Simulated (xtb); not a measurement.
**CH10OSi3 (SMILES [SiH3]OC[SiH2][SiH3]): GFN2-xTB**

Aim: the electronic atomisation energy of CH10OSi3 at GFN2-xTB, from 5 runs. 

The results are computed with xtb 6.7.1.

7 further runs of the same task are left out: 1 for a known fault of the program, 6 set aside as unsound or not needed.

## 1. The molecule

The species is CH10OSi3 (15 atoms), meant as a singlet with charge 0. As SMILES, `[SiH3]OC[SiH2][SiH3]`. The coordinates come from a GFN2-xTB relaxation. This is one conformer, not always the lowest.

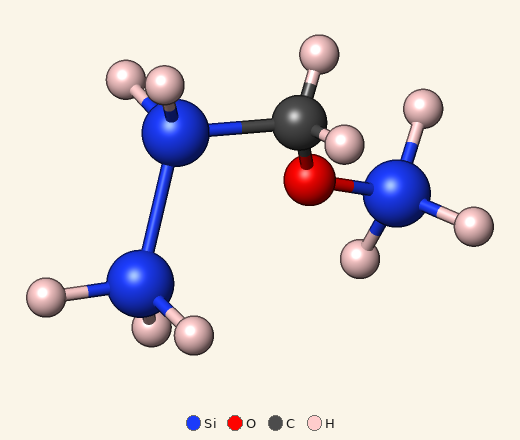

The structure, seen from a chosen angle (silicon blue, oxygen red, carbon dark grey, hydrogen pink).

## 2. Energy and forces at GFN2-xTB

Contents of struc.xyz:

```xyz
15
start
Si    -1.891380     1.365760     1.179200
O     -0.840320     0.377270     0.443560
C     -0.055920    -0.656600     1.005580
Si     0.771690    -1.502770    -0.492240
Si     1.606520     0.167320    -1.851480
H     -1.231490     2.175890     2.208670
H     -2.328540     2.130370     0.023120
H     -2.965220     0.605470     1.826770
H      0.667600    -0.223770     1.703950
H     -0.692020    -1.329730     1.586990
H      1.753570    -2.454200     0.054610
H     -0.269130    -2.327880    -1.122190
H      2.601890     1.007110    -1.171870
H      2.290260    -0.406210    -3.017900
H      0.582500     1.071970    -2.376770
```

The run is started by

```bash
xtb struc.xyz -c 0 --grad | tee struc.out
```

Standard output:

```text
* xtb version 6.7.1
[...]
          :  # basis functions                  48          :
[...]
          :  # electrons                        32          :
[...]
          :  Hamiltonian                  GFN2-xTB          :
[...]
          :  net charge                          0          :
          :  unpaired electrons                  0          :
[...]
   *** convergence criteria satisfied after 14 iterations ***
[...]
         ::                     SUMMARY                     ::
         :::::::::::::::::::::::::::::::::::::::::::::::::::::
         :: total energy             -16.527066981381 Eh    ::
         :: gradient norm              0.000536940276 Eh/a0 ::
         :: HOMO-LUMO gap              4.423340199843 eV    ::
         ::.................................................::
         :: SCC energy               -16.671572044875 Eh    ::
         :: -> isotropic ES            0.050664550099 Eh    ::
         :: -> anisotropic ES          0.000997004161 Eh    ::
         :: -> anisotropic XC          0.002566012970 Eh    ::
         :: -> dispersion             -0.011002910649 Eh    ::
         :: repulsion energy           0.144505063494 Eh    ::
         :: add. restraining           0.000000000000 Eh    ::
         :: total charge               0.000000000000 e     ::
         :::::::::::::::::::::::::::::::::::::::::::::::::::::
[...]
        16        2.0000           -0.3713253             -10.1043 (HOMO)
        17                         -0.2087706              -5.6809 (LUMO)
[...]
     #   Z          covCN         q      C6AA      α(0)
     1  14 Si       3.579     0.508    98.247    19.058
     2   8 O        1.637    -0.402    20.901     6.171
     3   6 C        3.624    -0.016    21.314     6.653
     4  14 Si       3.666     0.376   100.501    19.213
     5  14 Si       3.695     0.376   100.315    19.184
     6   1 H        0.917    -0.104     5.710     3.737
     7   1 H        0.921    -0.100     5.551     3.685
     8   1 H        0.917    -0.104     5.703     3.735
     9   1 H        0.924    -0.008     3.202     2.798
    10   1 H        0.924    -0.005     3.138     2.770
    11   1 H        0.916    -0.103     5.672     3.725
    12   1 H        0.916    -0.094     5.358     3.620
    13   1 H        0.917    -0.106     5.776     3.759
    14   1 H        0.917    -0.123     6.438     3.968
[...]
          | TOTAL ENERGY              -16.527066981381 Eh   |
          | GRADIENT NORM               0.000536940276 Eh/α |
          | HOMO-LUMO GAP               4.423340199843 eV   |
           -------------------------------------------------
[...]
```

Standard error:

```text
normal termination of xtb
```

Wall time 0.059 s (1 thread of Intel Xeon Platinum 8259CL at 2.50GHz (Skylake/Cascade Lake), shared host).

## 3. The C atom: a single-point energy at GFN2-xTB

Contents of .CHRG:

```
0
```

Contents of .UHF:

```
2
```

Contents of start.xyz:

```xyz
1

C      0.000000     0.000000     0.000000
```

The run is started by

```bash
xtb start.xyz --gfn 2 --json --parallel 1 > run.log 2> xtb.err
```

Standard output:

```text
* xtb version 6.7.1
[...]
          :  # basis functions                   4          :
[...]
          :  # electrons                         4          :
[...]
          :  Hamiltonian                  GFN2-xTB          :
[...]
          :  net charge                          0          :
          :  unpaired electrons                  2          :
[...]
   *** convergence criteria satisfied after 45 iterations ***
[...]
         ::                     SUMMARY                     ::
         :::::::::::::::::::::::::::::::::::::::::::::::::::::
         :: total energy              -1.793296371365 Eh    ::
         :: gradient norm              0.000000000000 Eh/a0 ::
         :: HOMO-LUMO gap              0.000000000000 eV    ::
         ::.................................................::
         :: SCC energy                -1.793296371365 Eh    ::
         :: -> isotropic ES           -0.025000000000 Eh    ::
         :: -> anisotropic ES          0.000000000000 Eh    ::
         :: -> anisotropic XC          0.000000000000 Eh    ::
         :: -> dispersion              0.000000000000 Eh    ::
         :: repulsion energy           0.000000000000 Eh    ::
         :: add. restraining           0.000000000000 Eh    ::
         :: total charge               0.000000000000 e     ::
         :::::::::::::::::::::::::::::::::::::::::::::::::::::
[...]
         3        0.6667           -0.4732266             -12.8772 (HOMO)
         4        0.6667           -0.4732266             -12.8772 (LUMO)
[...]
     #   Z          covCN         q      C6AA      α(0)
     1   6 C        0.000     0.000    49.264    12.336
 Mol. C6AA /au·bohr⁶  :         49.263764
 Mol. C8AA /au·bohr⁸  :       1424.793668
 Mol. α(0) /au        :         12.336204
[...]
molecular dipole:
                 x           y           z       tot (Debye)
 q only:        0.000       0.000       0.000
   full:        0.000       0.000       0.000       0.000
molecular quadrupole (traceless):
[...]
          | TOTAL ENERGY               -1.793296371365 Eh   |
          | GRADIENT NORM               0.000000000000 Eh/α |
          | HOMO-LUMO GAP               0.000000000000 eV   |
           -------------------------------------------------
[...]
```

Standard error:

```text
normal termination of xtb
```

Run time: 0.034 s. Hardware: 1 thread of Intel Xeon Platinum 8259CL at 2.50GHz (Skylake/Cascade Lake), shared host.

## 4. The H atom: a single-point energy at GFN2-xTB

.CHRG is that of step 3.

Contents of .UHF:

```
1
```

Contents of mol.coord:

```
$coord
      0.000000000000      0.000000000000      0.000000000000  h
$end
```

The run is started by

```bash
xtb mol.coord --gfn 2 --sp > xtb.out
```

Standard output:

```text
* xtb version 6.7.1
[...]
          :  # basis functions                   1          :
[...]
          :  # electrons                         1          :
[...]
          :  Hamiltonian                  GFN2-xTB          :
[...]
          :  net charge                          0          :
          :  unpaired electrons                  1          :
[...]
   *** convergence criteria satisfied after 3 iterations ***
[...]
         ::                     SUMMARY                     ::
         :::::::::::::::::::::::::::::::::::::::::::::::::::::
         :: total energy              -0.393482763936 Eh    ::
         :: gradient norm              0.000000000000 Eh/a0 ::
         :: HOMO-LUMO gap              0.000000000000 eV    ::
         ::.................................................::
         :: SCC energy                -0.393482763936 Eh    ::
         :: -> isotropic ES            0.000000000000 Eh    ::
         :: -> anisotropic ES          0.000000000000 Eh    ::
         :: -> anisotropic XC          0.000000000000 Eh    ::
         :: -> dispersion              0.000000000000 Eh    ::
         :: repulsion energy           0.000000000000 Eh    ::
         :: add. restraining           0.000000000000 Eh    ::
         :: total charge               0.000000000000 e     ::
         :::::::::::::::::::::::::::::::::::::::::::::::::::::
[...]
         1        1.0000           -0.3934828             -10.7072 (HOMO)
      -------------------------------------------------------------
[...]
     #   Z          covCN         q      C6AA      α(0)
     1   1 h        0.000     0.000     7.620     5.048
 Mol. C6AA /au·bohr⁶  :          7.620475
 Mol. C8AA /au·bohr⁸  :         92.118965
 Mol. α(0) /au        :          5.047619
[...]
molecular dipole:
                 x           y           z       tot (Debye)
 q only:        0.000       0.000       0.000
   full:        0.000       0.000       0.000       0.000
molecular quadrupole (traceless):
[...]
          | TOTAL ENERGY               -0.393482763936 Eh   |
          | GRADIENT NORM               0.000000000000 Eh/α |
          | HOMO-LUMO GAP              10.707211000000 eV   |
           -------------------------------------------------
[...]
```

Standard error:

```text
normal termination of xtb
```

Run time: 0.034 s. Hardware: 1 thread of Intel Xeon Platinum 8259CL at 2.50GHz (Skylake/Cascade Lake), shared host.

## 5. The O atom: the energy at GFN2-xTB

Contents of geom.xyz:

```xyz
1

O      0.00000     0.00000     0.00000
```

Run the same way, it converges to -3.76761 Eh (log not shown).

## 6. The Si atom: the energy at GFN2-xTB

Contents of coord:

```
$coord
      0.000000000000      0.000000000000      0.000000000000  si
$end
```

Run the same way, it converges to -1.56961 Eh (log not shown).

## 7. Results

At GFN2-xTB:

| quantity | value |
| --- | --- |
| molecule: total energy | -16.52707 Eh |
| molecule: dipole moment | 0.87 D |
| molecule: HOMO energy | -10.10 eV |
| molecule: LUMO energy | -5.68 eV |
| molecule: HOMO–LUMO gap | 4.42 eV |
| molecule: dispersion energy | -28.89 kJ/mol |
| molecule: largest force on an atom | 0.017 eV/Å |
| molecule: mean polarisability (D4 model) | 105.7 bohr³ |
| C atom: total energy | -1.79330 Eh |
| C atom: dipole moment | 0.00 D |
| C atom: HOMO energy (partly filled) | -12.88 eV |
| C atom: LUMO energy | -12.88 eV |
| C atom: mean polarisability (D4 model) | 12.3 bohr³ |
| H atom: total energy | -0.39348 Eh |
| H atom: dipole moment | 0.00 D |
| H atom: HOMO energy (partly filled) | -10.71 eV |
| H atom: mean polarisability (D4 model) | 5.0 bohr³ |
| O atom: total energy | -3.76761 Eh |
| O atom: dipole moment | 0.00 D |
| O atom: HOMO energy (partly filled) | -15.50 eV |
| O atom: mean polarisability (D4 model) | 5.2 bohr³ |
| Si atom: total energy | -1.56961 Eh |
| Si atom: dipole moment | 0.00 D |
| Si atom: HOMO energy (partly filled) | -4.84 eV |
| Si atom: LUMO energy | -4.84 eV |
| Si atom: mean polarisability (D4 model) | 38.9 bohr³ |
| electronic atomisation energy | 63.199 eV |

What this shows: The method runs without spin polarisation, so open shells lack the exchange term that lowers high spin: such energies come out too high. Taking the molecule apart into free atoms costs 63.20 eV (6098 kJ/mol), before zero-point energy and without spin-orbit coupling. Tight-binding and semi-empirical models aren't fitted to free atoms, so this value can be far from the true one.
